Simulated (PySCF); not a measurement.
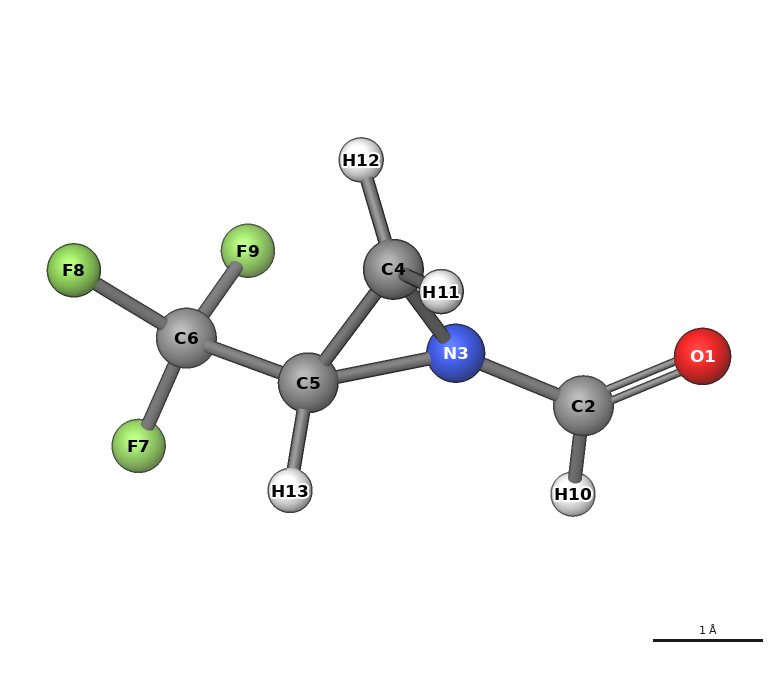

Atoms carry their numbers in the input. Geometry: a frame of a GFN2-xTB molecular-dynamics simulation, not a minimum.

Give the bond lengths.

```
  bond  length (Å)   order
 O1–C2       1.220  double
 C2–N3       1.343  single
C2–H10       1.130  single
 N3–C4       1.441  single
 N3–C5       1.448  single
 C4–C5       1.466  single
C4–H11       1.162  single
C4–H12       1.094  single
 C5–C6       1.529  single
C5–H13       1.050  single
 C6–F7       1.318  single
 C6–F8       1.334  single
 C6–F9       1.341  single
```

The PBE0/pcSseg-1 NMR shielding run behind this (13 atoms in its input) needed 60 s of wall time on one thread (processor not recorded).
